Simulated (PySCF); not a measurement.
# CrH₂⁺: structure of the doublet

Aim: relax CrH₂⁺ as a doublet from a hand-made side-on geometry, check by its vibrations whether the end is a minimum, and collect its spectrum and constants.

Method: PBE0, basis Cr def2-TZVP, H def2-TZVP, no relativity, density fitting; program: PySCF 2.14.0.

### 1 Starting geometry

3 atoms, charge 1, spin multiplicity 2.

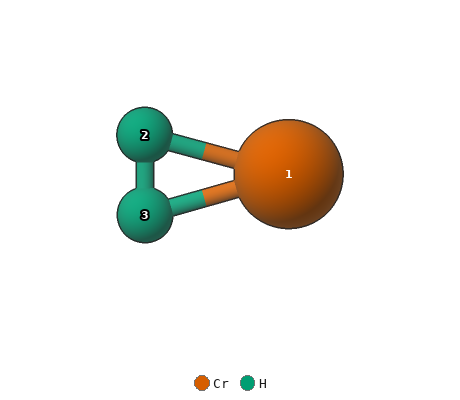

The starting geometry (chromium orange, hydrogen teal); atoms are numbered from 1 in the order of the file.

Coordinates in bohr (charge 1 multiplicity 2):
```
Cr    0.0000    0.0000   -0.1069
H     0.7937    0.0000    2.7535
H    -0.7937    0.0000    2.7535
```

### 2 Relaxation: side-on start, doublet

One driver script runs all steps and calls PySCF; scf.py shows how it sets up the SCF of each step. The optimiser is the driver's own. Before each start the driver seeks the lowest SCF state from one or more starting densities and follows internal instabilities, so scf.py alone need not reach the same state.

The program finds C2v symmetry in the start, which this walk keeps. Threshold on the gradient: 0.0003 Eh/bohr, with a further test on the energy change.

File scf.py:

```python
from pyscf import gto, scf, dft
mol = gto.M(atom='''
Cr     0.000000     0.000000    -0.056544
H      0.420000    -0.000000     1.457065
H     -0.420000     0.000000     1.457065''',
    basis={'Cr': 'def2-TZVP', 'H': 'def2-TZVP'},
    charge=1, spin=1)
mf = dft.UKS(mol, xc='PBE0')
mf.grids.atom_grid = (50, 194)
aux = {'Cr': 'def2-universal-JKFIT', 'H': 'def2-universal-JKFIT'}
mf = mf.density_fit(auxbasis=aux)
mf.kernel()
```

The optimiser's trace:

```csv
step,energy (Eh),change (kJ/mol),largest symmetric gradient (Eh/bohr)
0,-1045.044243,0.00,0.05825
1,-1045.049369,-13.46,0.04125
2,-1045.056815,-33.01,0.01532
3,-1045.058403,-37.18,0.00626
4,-1045.058770,-38.14,0.00196
5,-1045.058817,-38.26,0.00033
6,-1045.058818,-38.27,0.00002
```

The walk took 8.4 s on 4 threads, shared host.

Positions (Å) and forces (eV/Å) along the way:

```
step 0
Cr   0.000   0.000  -0.057   0.018   0.000  -2.996
H    0.420   0.000   1.457   0.355  -0.001   1.463
H   -0.420   0.000   1.457  -0.373   0.002   1.533
step 1
Cr   0.000   0.000  -0.093   0.015   0.000  -2.121
H    0.420   0.000   1.475  -0.043  -0.001   1.028
H   -0.420   0.000   1.475   0.028   0.001   1.093
step 3
Cr   0.000   0.000  -0.245   0.004   0.000  -0.322
H    0.390   0.000   1.551   0.271  -0.001   0.144
H   -0.390   0.000   1.551  -0.275   0.001   0.178
step 6
Cr   0.000   0.000  -0.293   0.003   0.000  -0.001
H    0.392   0.000   1.575  -0.001   0.000  -0.013
H   -0.392   0.000   1.575  -0.002   0.000   0.014
```

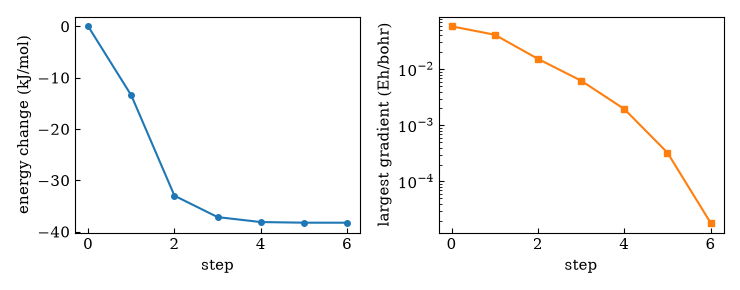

Energy and largest gradient along the walk.

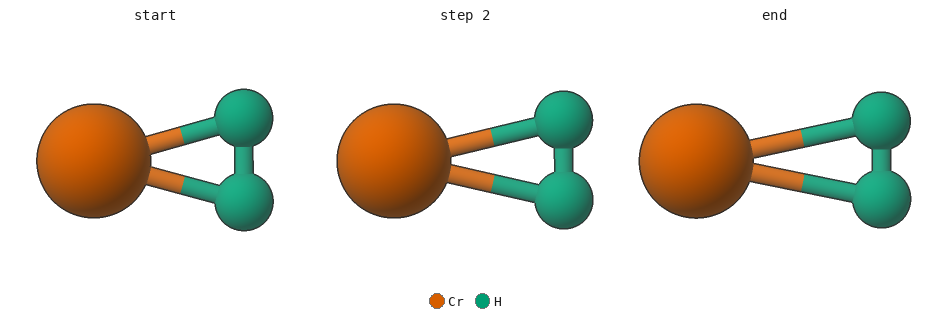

The geometry along the walk, at one scale.

End point (C2v, 6 steps, 38.3 kJ/mol gained): Cr–H 1.909 Å (×2), H–H 0.784 Å; Cr–H–H 78.2° (×2), H–Cr–H 23.7°.

### 3 Frequencies

The point is checked on the finer grid, and tightened if its gradient asks for it. The Hessian and the dipole derivatives come from central differences of analytic gradients, with steps of 0.01 bohr.

scf.py, as its differences from that of step 2:

```diff
@@ -3,3 +3,3 @@
-Cr     0.000000     0.000000    -0.056544
-H      0.420000    -0.000000     1.457065
-H     -0.420000     0.000000     1.457065''',
+Cr     0.000000     0.000000    -0.069779
+H      0.391893    -0.000000     1.798097
+H     -0.391893     0.000000     1.798097''',
@@ -9 +9 @@
-mf.grids.atom_grid = (50, 194)
+mf.grids.atom_grid = (75, 302)
```

This SCF starts from the last density.

Log of the central SCF (cycles and frontier levels):

```text
init E= -1045.05885907671
[... the frontier-level lines of each cycle are left out ...]
cycle= 1 E= -1045.05885907676  delta_E= -5.82e-11  |g|= 3.09e-06  |ddm|= 9.34e-06
Extra cycle  E= -1045.0588590768  delta_E= -3.75e-11  |g|= 3.82e-06  |ddm|= 9.19e-06
converged SCF energy = -1045.0588590768  <S^2> = 2.6963899  2S+1 = 3.4330103
```

The whole step took 30 s.

Geometry: C2v; Cr–H 1.909 Å (×2), H–H 0.784 Å; Cr–H–H 78.2° (×2), H–Cr–H 23.7°.

Harmonic modes (main isotopes):

```
ω (cm⁻¹)  IR (km/mol)  μ (u)
     688         49.7   1.05
    1104         12.4   1.01
    3808         13.6   1.01
```

No imaginary mode, so this is a minimum.

The SCF density has lower symmetry than the nuclear frame, so the modes carry no labels.

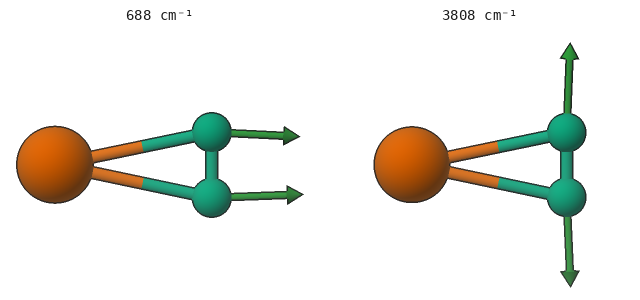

Displacements of 2 of the modes, as arrows (one member where a mode is degenerate).

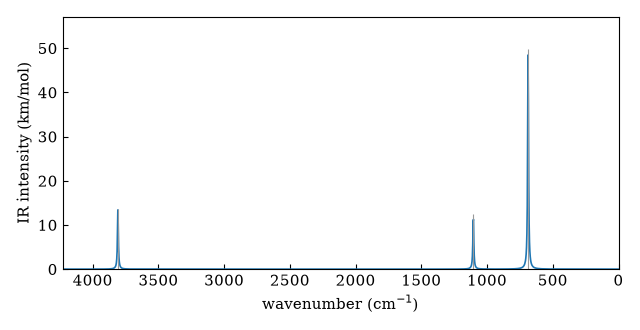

The harmonic infrared spectrum (widths in cm⁻¹). Lines are broadened to a width of 8 cm⁻¹ (Lorentzian).

Properties at this point:

| Quantity | Value |
| --- | --- |
| Dipole moment about the centre of mass | 0.06 D |
| Highest occupied level | -11.92 eV |
| Lowest empty level | -8.00 eV |
| Rotational constants | 54.46, 2.49, 2.381 cm⁻¹ |
| Zero-point energy | 33.5 kJ/mol |
| Principal polarisabilities | 15.2, 18.4, 19.2 bohr³ |
| Principal traceless quadrupole moments about the centre of mass | -1.89, -1.39, 3.28 D Å |
| Entropy at 298.15 K and 1 bar (electronic part: spin only) | 219.9 J/(mol K) |
| Heat capacity Cp at 298.15 K | 38.0 J/(mol K) |
| Enthalpy at 298.15 K above 0 K | 10.29 kJ/mol |
| Rotational symmetry number | 2 |
| Spin squared ⟨S²⟩ | 2.696 |

Populations by atom (charges in e):

| atom | Mulliken | Löwdin | polar tensor | spin (Mulliken) | Mayer order to Cr1 |
| --- | --- | --- | --- | --- | --- |
| Cr1 | 0.79 | 0.74 | 0.84 | 1.01 | – |
| H2 | 0.11 | 0.13 | 0.08 | 0.04 | 0.29 |
| H3 | 0.11 | 0.13 | 0.08 | -0.05 | 0.29 |

Outer orbital energies (eV). α occupied: -84.76, -55.99, -55.95, -55.69, -19.84, -12.63, -12.52, -12.41; empty: -8.00, -6.81, -6.48, -5.40. β occupied: -577.40, -83.60, -54.82, -54.52, -54.51, -19.82, -12.07, -11.92; empty: -7.72, -6.44, -6.23, -6.02.

Mulliken populations on Cr1: s 6.17, p 12.10, d 4.94, f 0.00.

### 4 Results

| quantity | value |
| --- | --- |
| minimum | broken-symmetry (Ms = 1/2), C2v |
| geometry | Cr–H 1.909 Å (×2), H–H 0.784 Å; Cr–H–H 78.2° (×2), H–Cr–H 23.7° |
| wavenumbers (cm⁻¹) | 688, 1104, 3808 |
| dipole moment (centre of mass) | 0.06 D |
| highest occupied, lowest empty level (either spin) | -11.92, -8.00 eV |
| polar-tensor charge of Cr1 | +0.84 e |
| zero-point energy | 33.5 kJ/mol |
| entropy at 298.15 K | 219.9 J/(mol K) |
| ⟨S²⟩ | 2.696 |

What this shows: The side-on start keeps its C2v symmetry and ends in a minimum. The determinant is spin-contaminated (⟨S²⟩ = 2.70 against 0.75), so it is no pure spin state. The strongest infrared band lies at 688 cm⁻¹. Other starts or spin states, not run here, may lie lower. The determinant is spin-contaminated (⟨S²⟩ = 2.70, pure value 0.75). The SCF density has lower symmetry than the nuclear frame. Open d and f shells are described by one determinant, and the ground state may have another occupation or spin.

The search up to here took 54 s.
